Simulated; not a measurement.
**WSi2N4 bilayer (AB) in a perpendicular field**

Wanted: the out-of-plane response of the WSi2N4 bilayer (AB). A positive field points along +c.

Main program and level: unnamed code; plane-wave DFT, PBE-D4, built-in PAW, in the first sound run; inputs show where later runs differ.

## Step 1: The starting structure

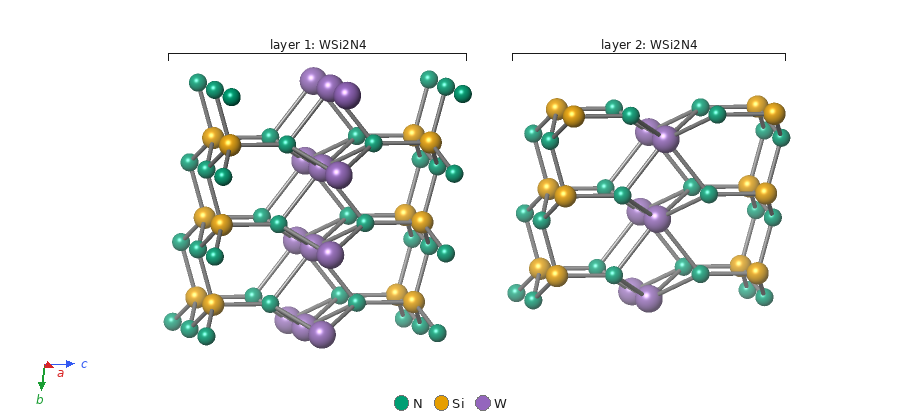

The cell as given, from the side, with the c axis across the page (nitrogen teal, silicon orange, tungsten purple). 2×3×1 cells are drawn. Bonds to atoms that aren't drawn are left out. Some periodic images of atoms are drawn too.

The cell holds 14 atoms: 8 N, 4 Si and 2 W. Its edges and angles: a = 2.920 Å, b = 2.920 Å, c = 65.802 Å, α = 90.0°, β = 90.0°, γ = 120.0°. Regions: layer 1: WSi2N4, 7 atoms (4 N, 2 Si and 1 W); layer 2: WSi2N4, 7 atoms (4 N, 2 Si and 1 W). Vacuum lies along c.

Coordinates:

```xyz
14
Lattice="2.9200 0.0000 0.0000 -1.4600 2.5288 0.0000 0.0000 0.0000 65.8020" Properties=species:S:1:pos:R:3
N     0.0000    0.0000   24.2000
Si    0.0000    1.6859   24.6694
N     0.0000    1.6859   26.4194
W     0.0000    0.0000   27.7505
N     0.0000    1.6859   29.0816
Si    0.0000    1.6859   30.8316
N     0.0000    0.0000   31.3010
N     0.0000    1.6859   34.5010
Si    1.4600    0.8429   34.9705
N     1.4600    0.8429   36.7205
W     0.0000    1.6859   38.0515
N     1.4600    0.8429   39.3826
Si    1.4600    0.8429   41.1326
N     0.0000    1.6859   41.6020
```

## Step 2: Relaxation

The starting cell is a guess, so the in-plane lattice and the atoms are relaxed first, with the slab cut off from its images along the normal.

Contents of input.yaml:

```yaml
crystal:
  lattice:
    - [2.92, 0.0, 0.0]
    - [-1.46, 2.5287941791, 0.0]
    - [0.0, 0.0, 65.8020441666]
  atoms:
    - { symbol: "N", position: [0.0, 0.0, 0.3677697297] }
    - { symbol: Si, position: [0.3333333333, 0.6666666667, 0.3749037373] }
    - { symbol: "N", position: [0.3333333333, 0.6666666667, 0.4014986558] }
    - { symbol: W, position: [0.0, 0.0, 0.4217271879] }
    - { symbol: "N", position: [0.3333333333, 0.6666666667, 0.4419557199] }
    - { symbol: Si, position: [0.3333333333, 0.6666666667, 0.4685506384] }
    - { symbol: "N", position: [0.0, 0.0, 0.475684646] }
    - { symbol: "N", position: [0.3333333333, 0.6666666667, 0.524315354] }
    - { symbol: Si, position: [0.6666666667, 0.3333333333, 0.5314493616] }
    - { symbol: "N", position: [0.6666666667, 0.3333333333, 0.5580442801] }
    - { symbol: W, position: [0.3333333333, 0.6666666667, 0.5782728121] }
    - { symbol: "N", position: [0.6666666667, 0.3333333333, 0.5985013442] }
    - { symbol: Si, position: [0.6666666667, 0.3333333333, 0.6250962627] }
    - { symbol: "N", position: [0.3333333333, 0.6666666667, 0.6322302703] }
  periodic: [true, true, false]
kpoints:
  mp_grid: { grid: [12, 12, 1] }
hamiltonian:
  xc: pbe
  dispersion: d4
scf:
  occupations: { method: fermi_dirac, width: 0.05 }
  convergence: { dr2_threshold: 1.0e-09 }
relax:
  f_tol: 0.004
  max_steps: 90
  cell: {}
output:
  write_potential: true
  write_density: true
  volumetric_format: npy
```

Run with:

```sh
dft run input.yaml --threads 4 --pin off --max-ram 6144MiB --backend cpu --events-out ev --progress --plain --runs-dir out
```

Numbers of over 12 decimals in the logs are rounded to 6 here.

Output:

```text
Warning: relax.cell: scf.convergence.dr2_threshold = 1e-9 eV is looser than the 1.86449881427e-10 eV advised for a relaxation that steers and ends on the stress (1e-10 eV for each atom of the cell: 14, times the square of relax.cell.stress_2d_tol = 0.05 N/m over 27.4 Å (the atoms' height at the walk's start and 5 Å past either face), 1.825e-2 GPa, over a crystal's default 0.05). What an SCF threshold leaves in a stress goes as its square root, and in the free energy as the threshold itself, and one threshold admits the most on a small cell: [figures from the program's tests cut] Set scf.convergence.dr2_threshold to 1.86449881427e-10 eV or tighter. [rest of the remark cut]
Engine: dft, x86_64-unknown-linux-gnu
Pseudopotentials: kind: paw
Pseudopotential: N, paw, valence charge 5, recommended cutoff 420 eV (normal), N.paw
Pseudopotential: Si, paw, valence charge 4, recommended cutoff 420 eV (normal), Si.paw
Pseudopotential: W, paw, valence charge 14, recommended cutoff 420 eV (normal), W.paw
Functional definition: PBE
  parameter kappa = 0.804
  parameter beta = 0.066725
  exchange = pbe_x(kappa = kappa, mu = beta*pi^2/3)
  correlation = pbe_c(beta = beta)
Crystal: 14 atoms, lattice volume = 485.887 Å³
Basis set: ecut = 420 eV, 9399 PW (Γ), exchange–correlation on 40×40×900 points (8 copies of the dense FFT grid, shifted against one another)
Bands: 56, of which v1, the nominal top of the filled ones, is band 42 counted from 1 (41 counted from 0)
Symmetry: 6 space group operations
Space group: P3m1 (ITA 156), of the structure as read, at distance tolerance 7.9e-5 Å
k-points: 19 of 144 (time reversal used)
Non-local potential: N, projectors of the file, l = 0: 2, l = 1: 2, l = 2: 1
Non-local potential: Si, projectors of the file, l = 0: 2, l = 1: 2, l = 2: 2
Non-local potential: W, projectors of the file, l = 0: 3, l = 1: 2, l = 2: 2, l = 3: 1
PAW form: soft (Blöchl's): semilocal exchange-correlation on the pseudo side does not see the compensation charge
PAW one-centre angular grid: N, 110 points (default); XC on 64 Gauss nodes
PAW one-centre angular grid: Si, 110 points (default); XC on 64 Gauss nodes
PAW one-centre angular grid: W, 590 points (default); XC on 64 Gauss nodes
Initial density: superposition of atomic densities (neutral atoms: chi_scale 0, normalization atom), corrected by the library's trained network
Initial wavefunctions: pseudopotential atomic-orbital guess
Functional: x = pbe(κ = 0.804, μ = 0.219515), c = pbe(β = 0.066725)
SCF iter   1: F=—  HF=-26401.477753 eV  |F-HF|=—  |Δ(HF+E_count)|=         —  Δρ=3.19e-3  dr2=2.35e-2  ethr=1.77e-3  ⟨swp⟩=13.6  Hψ=8464  notcnv=0  defer=37
preconditioner: auto → Resta (q_TF=auto, 2.036 Å⁻¹)  ε∞=2.4  [insulator: Δε(μ)=2.495 eV  Ē_g=11.942 eV  σ=0.050 eV  W_gap=1.00  n_scr=42 (ndim 8)  ℏωp=13.9 eV  f_vac=0.684  D(μ)=0.00/eV (n_scr^D=0)  ε∞_Penn≈2.4  vacuum switching on, ρ_ref=1.0e-2 e/Å³]
SCF iter   2: F=—  HF=-26401.485089 eV  |F-HF|=—  |Δ(HF+E_count)|=   7.34e-3  Δρ=1.71e-3  dr2=9.87e-3  ethr=2.79e-5  ⟨swp⟩=3.9  Hψ=3032  notcnv=0  defer=149
SCF iter   3: F=—  HF=-26401.488662 eV  |F-HF|=—  |Δ(HF+E_count)|=   3.57e-3  Δρ=1.05e-3  dr2=1.38e-2  ethr=1.18e-5  ⟨swp⟩=3.2  Hψ=2081  notcnv=0  defer=149
SCF iter   4: F=—  HF=-26401.488348 eV  |F-HF|=—  |Δ(HF+E_count)|=   3.14e-4  Δρ=2.30e-4  dr2=6.04e-4  ethr=1.18e-5  ⟨swp⟩=2.3  Hψ=1380  notcnv=0  defer=149
SCF iter   5: F=—  HF=-26401.488426 eV  |F-HF|=—  |Δ(HF+E_count)|=   7.77e-5  Δρ=1.08e-4  dr2=5.36e-5  ethr=7.19e-7  ⟨swp⟩=3.5  Hψ=2195  notcnv=0  defer=149
SCF iter   6: F=—  HF=-26401.488520 eV  |F-HF|=—  |Δ(HF+E_count)|=   9.44e-5  Δρ=5.60e-5  dr2=1.72e-5  ethr=6.38e-8  ⟨swp⟩=3.3  Hψ=2069  notcnv=0  defer=149
SCF iter   7: F=—  HF=-26401.488510 eV  |F-HF|=—  |Δ(HF+E_count)|=   9.61e-6  Δρ=2.04e-5  dr2=4.77e-6  ethr=2.05e-8  ⟨swp⟩=3.4  Hψ=2091  notcnv=0  defer=149
SCF iter   8: F=—  HF=-26401.488606 eV  |F-HF|=—  |Δ(HF+E_count)|=   9.53e-5  Δρ=1.03e-5  dr2=1.13e-6  ethr=5.68e-9  ⟨swp⟩=3.1  Hψ=1755  notcnv=0  defer=154
SCF iter   9: F=—  HF=-26401.488606 eV  |F-HF|=—  |Δ(HF+E_count)|=   2.46e-8  Δρ=5.41e-6  dr2=1.86e-7  ethr=1.34e-9  ⟨swp⟩=3.2  Hψ=1850  notcnv=0  defer=154
SCF iter  10: F=—  HF=-26401.488606 eV  |F-HF|=—  |Δ(HF+E_count)|=   1.15e-7  Δρ=2.11e-6  dr2=1.61e-8  ethr=2.21e-10  ⟨swp⟩=3.1  Hψ=1938  notcnv=0  defer=154
SCF iter  11: F=—  HF=-26401.488606 eV  |F-HF|=—  |Δ(HF+E_count)|=   4.11e-8  Δρ=6.58e-7  dr2=1.76e-9  ethr=1.92e-11  ⟨swp⟩=3.5  Hψ=2371  notcnv=0  defer=154
SCF iter  12: F=-26401.488606 eV  HF=-26401.488606 eV  |F-HF|=6.91e-11  |Δ(HF+E_count)|=  3.67e-10  Δρ=2.40e-7  dr2=2.47e-10  ethr=1.19e-12  ⟨swp⟩=13.4  Hψ=9402  notcnv=0
SCF 1 converged in 12 iterations: F = -26401.488606 eV  dr2 = 2.47e-10
  greatest PAW one-centre occupation: 1.000 electrons in one spin orbital (limit 2), on the W atom at site 10 (counted from 0), in its partial waves of l = 0
relax step   1: F+E_penalty+E_count = -26401.48860586 eV  Δ(F+E_penalty+E_count) = +0.000e0 eV  max|allowed force component| = 1.867e0 eV/Å  Δτ_max = 0.0000 Å  P = -18.450 N/m  Ω = 485.887 Å³  fix = [c, alpha, beta]  reactions: c -0.000 N/m  (12 SCF iters, accepted)
Crystal: 14 atoms, lattice volume = 478.376 Å³
Basis set: ecut = 420 eV, 9315 PW (Γ), exchange–correlation on 40×40×900 points (8 copies of the dense FFT grid, shifted against one another)
Initial density: handed on by an earlier stage of this run
Initial wavefunctions: those handed on with the density
iter 1 solved again at ethr=1.03e-3 eV; its pass at ethr=3.10e-3 eV (dr2=8.68e-1 eV) is discarded
SCF iter   1: F=—  HF=-26402.078348 eV  |F-HF|=—  |Δ(HF+E_count)|=         —  Δρ=1.52e-2  dr2=8.72e-1  ethr=1.03e-3  ⟨swp⟩=4.4  Hψ=7821  notcnv=0  defer=11
preconditioner: auto → Resta (q_TF=auto, 2.042 Å⁻¹)  ε∞=2.3  [insulator: Δε(μ)=1.884 eV  Ē_g=12.446 eV  σ=0.050 eV  W_gap=1.00  n_scr=42 (ndim 8)  ℏωp=14.0 eV  f_vac=0.693  D(μ)=0.00/eV (n_scr^D=0)  ε∞_Penn≈2.3  vacuum switching on, ρ_ref=1.1e-2 e/Å³]
SCF iter   2: F=—  HF=-26401.879862 eV  |F-HF|=—  |Δ(HF+E_count)|=   1.98e-1  Δρ=6.84e-3  dr2=1.34e-1  ethr=1.03e-3  ⟨swp⟩=4.9  Hψ=2622  notcnv=0  defer=28
SCF iter   3: F=—  HF=-26401.861057 eV  |F-HF|=—  |Δ(HF+E_count)|=   1.88e-2  Δρ=2.53e-3  dr2=1.80e-2  ethr=1.59e-4  ⟨swp⟩=4.3  Hψ=2671  notcnv=0  defer=129
SCF iter   4: F=—  HF=-26401.861218 eV  |F-HF|=—  |Δ(HF+E_count)|=   1.62e-4  Δρ=7.07e-4  dr2=2.28e-3  ethr=2.14e-5  ⟨swp⟩=3.4  Hψ=2242  notcnv=0  defer=137
[...]
relax step   7: F+E_penalty+E_count = -26401.94269898 eV  Δ(F+E_penalty+E_count) = +1.526e-5 eV  max|allowed force component| = 6.394e-4 eV/Å  Δτ_max = 0.0008 Å  P = -0.001 N/m  Ω = 475.789 Å³  energy of the carried Pulay correction = +9.388e-3 eV  fix = [c, alpha, beta]  reactions: c -0.000 N/m  (7 SCF iters, accepted)
[...]
relax step   8: F+E_penalty+E_count = -26401.93453200 eV  Δ(F+E_penalty+E_count) = +8.167e-3 eV  max|allowed force component| = 8.209e-4 eV/Å  Δτ_max = 0.0000 Å  P = -0.232 N/m  Ω = 475.789 Å³  fix = [c, alpha, beta]  reactions: c -0.000 N/m  stress off target by 2.32e-1 N/m on what of the cell is left free  SCF on the basis re-selected at this cell (its energy is not comparable with the rows above)  (6 SCF iters)
[...]
relax step   9: F+E_penalty+E_count = -26401.93468203 eV  Δ(F+E_penalty+E_count) = -1.500e-4 eV  max|allowed force component| = 1.551e-4 eV/Å  Δτ_max = 0.0005 Å  P = -0.005 N/m  Ω = 475.646 Å³  energy of the carried Pulay correction = +1.340e-4 eV  fix = [c, alpha, beta]  reactions: c -0.000 N/m  (7 SCF iters, accepted)
iter 1 solved again at ethr=2.50e-7 eV; its pass at ethr=3.10e-3 eV (dr2=2.10e-4 eV) is discarded
SCF iter   1: F=—  HF=-26401.934686 eV  |F-HF|=—  |Δ(HF+E_count)|=         —  Δρ=3.69e-6  dr2=4.06e-8  ethr=2.50e-7  ⟨swp⟩=7.2  Hψ=14659  notcnv=0
eigensolver tolerance schedule: the retry pair's looser diagonalisation over-reported the residual by 5173.53 of it (diagonalisation noise at 0.72 of the residual, at the tolerance the schedule requests for it); recorded, not acted on — ethr = c·dr2/N_el stays at c = 1.0e-1
preconditioner: auto → Resta (q_TF=auto, 2.044 Å⁻¹)  ε∞=2.3  [insulator: Δε(μ)=2.227 eV  Ē_g=12.355 eV  σ=0.050 eV  W_gap=1.00  n_scr=42 (ndim 8)  ℏωp=14.0 eV  f_vac=0.691  D(μ)=0.00/eV (n_scr^D=0)  ε∞_Penn≈2.3  vacuum switching on, ρ_ref=1.1e-2 e/Å³]
SCF iter   2: F=—  HF=-26401.934581 eV  |F-HF|=—  |Δ(HF+E_count)|=   1.05e-4  Δρ=2.12e-6  dr2=2.72e-8  ethr=4.83e-11  ⟨swp⟩=7.5  Hψ=5109  notcnv=0
SCF iter   3: F=—  HF=-26401.934581 eV  |F-HF|=—  |Δ(HF+E_count)|=   4.42e-9  Δρ=1.35e-6  dr2=6.66e-9  ethr=3.24e-11  ⟨swp⟩=2.3  Hψ=1329  notcnv=0
SCF iter   4: F=—  HF=-26401.934581 eV  |F-HF|=—  |Δ(HF+E_count)|=  7.28e-12  Δρ=8.97e-7  dr2=2.66e-9  ethr=7.92e-12  ⟨swp⟩=2.7  Hψ=1828  notcnv=0
SCF iter   5: F=-26401.934581 eV  HF=-26401.934581 eV  |F-HF|=2.62e-10  |Δ(HF+E_count)|=  8.80e-10  Δρ=4.29e-7  dr2=6.22e-10  ethr=1.19e-12  ⟨swp⟩=21.5  Hψ=11900  notcnv=0
SCF 10 converged in 5 iterations: F = -26401.934581 eV  dr2 = 6.22e-10
relax step  10: F+E_penalty+E_count = -26401.93458093 eV  Δ(F+E_penalty+E_count) = +1.011e-4 eV  max|allowed force component| = 1.526e-4 eV/Å  Δτ_max = 0.0000 Å  P = -0.007 N/m  Ω = 475.646 Å³  fix = [c, alpha, beta]  reactions: c -0.000 N/m  stress off target by 7.23e-3 N/m on what of the cell is left free  SCF on the basis re-selected at this cell (its energy is not comparable with the rows above)  (5 SCF iters)
basis re-selected at this cell: Δ(F+E_penalty+E_count) = +1.011e-4 eV, ΔP = -0.002 N/m vs the last step (what re-selecting the basis moved, of the pressure what is left beyond the Pulay correction that the steps carried, after the strain that the cell walked since its last selection, with what the two solves' SCF thresholds leave and, on support functions, any second-order correction that the steps lacked; it is no m [...]
WARN: The output density's exchange-correlation potential varies sharply where the density is thin. Do not read a vacuum level from v_tot or v_xc, or from such a field of the output density. On a cell that repeats whose density bears no net charge and no dipole along the vacuum's axis use v_es (v_loc + v_h of the components); under efield.dipole_correction with no amplitude use v_es + v_field, which holds any externa [...]
SCF converged after 5 iterations
Free energy (F): -26401.934581 eV
Harris-Foulkes:  -26401.934581 eV  (|F-HF|=2.62e-10)
Internal energy: -26401.934581 eV  (E = F + TS)
E sigma→0 (E₀):  -26401.934581 eV
Fermi energy:    -4.136707 eV
--- Per-component energies (eV) ---
  E_band       = -1724.643045
  E_kinetic    = 2154.488778
  E_local      = -899178.912190  (includes V_loc(G=0)·N_el)
  E_nonlocal   = 459.597056
  E_hartree    = 448274.041086
  E_xc         = -1247.670079
  E_vxc        = -1292.295948  (∫ρ·V_xc dr)
  E_paw        = -20196.721042  (= ΣΔE_a)
  E_vpaw       = -415.596710  (= ΣTr[D̂ρ^β])
  E_aug_tail   = 0.000702  (compensation charges beyond the density's cutoff)
  E_ewald      = 443337.718307
  E_disp       = -4.477199  (pairwise vdW)
  E_smearing   = -0.000000  (= −TS)
  E_closure    = 0.000000  (closes the sum)
  Σ components = -26401.934581   (vs F -26401.934581, Δ=0.00e0)
--- Forces (eV/Å), atoms counted from 1 ---
  atom   1  N      0.00000000    -0.00000000    -0.00012754
  atom   2  Si     0.00000000     0.00000000     0.00014544
  atom   3  N      0.00000000    -0.00000000    -0.00014584
  atom   4  W      0.00000000    -0.00000000     0.00000595
  atom   5  N      0.00000000    -0.00000000    -0.00007132
  atom   6  Si     0.00000000     0.00000000     0.00003717
  atom   7  N      0.00000000    -0.00000000    -0.00010082
  atom   8  N      0.00000000    -0.00000000     0.00009763
  atom   9  Si     0.00000000     0.00000000    -0.00003002
  atom  10  N     -0.00000000    -0.00000000     0.00008241
  atom  11  W     -0.00000000    -0.00000000    -0.00002915
  atom  12  N      0.00000000    -0.00000000     0.00015261
  atom  13  Si     0.00000000     0.00000000    -0.00014187
  atom  14  N      0.00000000    -0.00000000     0.00012480
  max |Σ_I F_I| component: 5.59e-7 eV/Å
--- 2D stress c σ (N/m, compression-positive) ---
       -0.007234       0.000000      -0.000000
        0.000000      -0.007234      -0.000000
       -0.000000      -0.000000      -0.000000
  P = ½ c Tr σ = -0.0072 N/m
--- Band table (eV; the first three rows and the last of 19) ---
  k-point 0: bands = [... 38 lower, -7.7514, -7.5478, -5.4037, -5.2307, -2.2852, -2.2852, -2.1369, -2.1369, ... 10 higher]
  k-point 1: bands = [... 38 lower, -7.7132, -7.4574, -5.4887, -5.3321, -2.4960, -2.3366, -2.2863, -2.1379, ... 10 higher]
  k-point 2: bands = [... 38 lower, -7.7833, -7.5262, -5.8951, -5.7466, -2.5859, -2.4117, -2.2574, -2.1088, ... 10 higher]
  k-point 18: bands = [... 38 lower, -7.0402, -6.8935, -5.7200, -5.5724, -2.9484, -2.7989, -1.9338, -1.8061, ... 10 higher]
  ° read free of the cell's end (the report's vacuum.weakly_bound_levels)
--- Relaxed structure (8 steps of the walk, 8 accepted, 2 SCFs on fresh bases) ---
  F+E_penalty+E_count = -26401.93458093 eV   max|allowed force component| = 1.526e-4 eV/Å   (the final SCF, on the basis selected at the relaxed cell)
  cell:  # Å, volume = 475.6458 Å³
    - [2.889062, 0.0, 0]
    - [-1.444531, 2.502001, 0]
    - [0, 0, 65.8020441666]
  atoms:
    - { symbol: N, position: [5.020554503477139e-17, -7.552537548908391e-19, 0.370508] }
    - { symbol: Si, position: [0.333333, 0.666667, 0.378438] }
    - { symbol: N, position: [0.333333, 0.666667, 0.405039] }
    - { symbol: W, position: [4.9490183218435504e-17, -7.552537548908488e-19, 0.424218] }
    - { symbol: N, position: [0.333333, 0.666667, 0.443396] }
    - { symbol: Si, position: [0.333333, 0.666667, 0.469992] }
    - { symbol: N, position: [4.8550658037652316e-17, -7.552537548908481e-19, 0.477850] }
    - { symbol: N, position: [0.333333, 0.666667, 0.522136] }
    - { symbol: Si, position: [0.666667, 0.333333, 0.530013] }
    - { symbol: N, position: [0.666667, 0.333333, 0.556607] }
    - { symbol: W, position: [0.333333, 0.666667, 0.575783] }
    - { symbol: N, position: [0.666667, 0.333333, 0.594962] }
    - { symbol: Si, position: [0.666667, 0.333333, 0.621564] }
    - { symbol: N, position: [0.333333, 0.666667, 0.629493] }
```

The job ended after 89 s (4 threads of Intel Xeon 6975P-C (Granite Rapids), shared host; peak memory 1.3 GiB).

Relaxation path:

```csv
step,energy less that of the first step (eV),largest force component (eV/Å),volume (Å³)
1,0.0000,1.8673,485.89
2,-0.3728,0.8285,478.38
3,-0.4526,0.0758,475.01
4,-0.4539,0.0439,475.73
5,-0.4541,0.0271,475.71
6,-0.4541,0.0125,475.76
7,-0.4541,0.0006,475.79
8*,-0.4459,0.0008,475.79
9,-0.4461,0.0002,475.65
10*,-0.4460,0.0002,475.65
```

Relaxation steps marked * repeat the geometry before them on a plane-wave basis chosen anew for their cell, so energy and pressure can jump there.

Forces are held to the 6 operations that the run works with; a distortion that breaks them can't arise in this run.

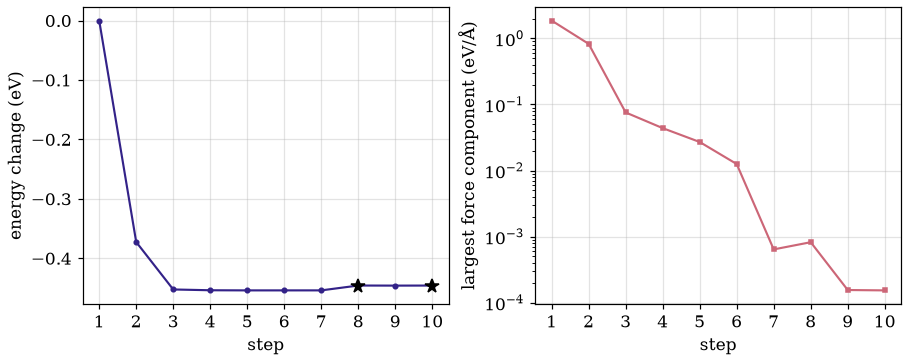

Energy and largest force along the relaxation. Stars mark steps on a basis chosen anew.

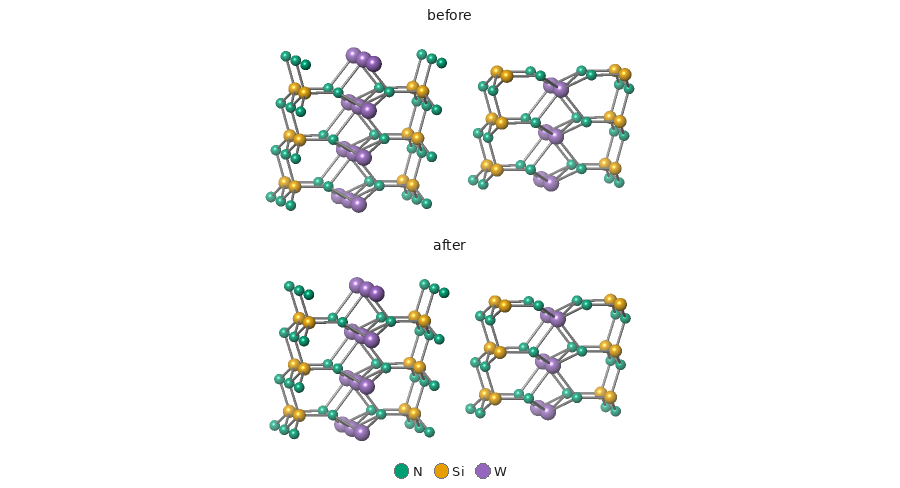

The structure before and after the relaxation, drawn at the same scale. Bonds to atoms that aren't drawn are left out.

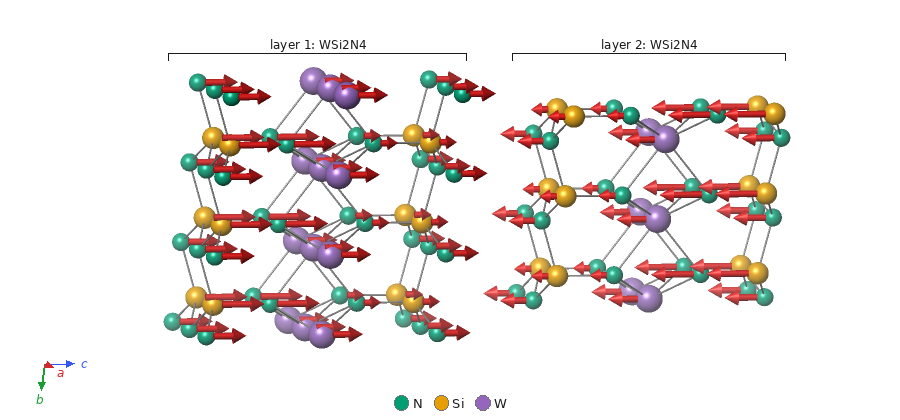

Displacements in the relaxation, exaggerated, measured against the changing cell; the longest in the cell stands for 0.23 Å. Bonds to atoms that aren't drawn are left out. 2×3×1 cells are drawn. Some periodic images of atoms are drawn too.

```csv
cell as run,before,after,change
a (Å),2.920,2.889,-1.1 %
b (Å),2.920,2.889,-1.1 %
```

The atoms that moved most (Å, along periodic axes as changes of fractional coordinates times the final cell, across vacuum about the mean position):

```csv
atom,dx,dy,dz,length
N3,0.000,0.000,0.233,0.233
N12,0.000,0.000,-0.233,0.233
Si2,0.000,0.000,0.233,0.233
Si13,0.000,0.000,-0.232,0.232
N1,0.000,0.000,0.180,0.180
N14,0.000,0.000,-0.180,0.180
W4,0.000,0.000,0.164,0.164
W11,0.000,0.000,-0.164,0.164
```

The relaxed structure:

```xyz
14
Lattice="2.8891 0.0000 0.0000 -1.4445 2.5020 0.0000 0.0000 0.0000 65.8020" Properties=species:S:1:pos:R:3
N     0.0000    0.0000   24.3802
Si    0.0000    1.6680   24.9020
N     0.0000    1.6680   26.6524
W     0.0000    0.0000   27.9144
N     0.0000    1.6680   29.1764
Si    0.0000    1.6680   30.9265
N     0.0000    0.0000   31.4435
N     0.0000    1.6680   34.3576
Si    1.4445    0.8340   34.8759
N     1.4445    0.8340   36.6259
W     0.0000    1.6680   37.8877
N     1.4445    0.8340   39.1497
Si    1.4445    0.8340   40.9002
N     0.0000    1.6680   41.4220
```

This step gave:

| Item | Value |
| --- | --- |
| gap on the k-mesh | 2.227 eV |

The lattice constant a goes from 2.920 to 2.889 Å.

(Part 1 of 4 ends here.)

[Logs are printed without paths, hosts, clocks, repeated set-up lines and the standing remarks that a program may print on its own settings, such as how far it seeks lower states.]

[Hosts, paths, dates, database ids (printed as entryN), source tags and the programs' standing remarks are cut or masked in the printed files.]

[Maps of the electrostatic potential energy from the program leave out the sawtooth potential of an applied field or a dipole correction, so their vacuum need not be flat; planar profiles and work functions include it.]
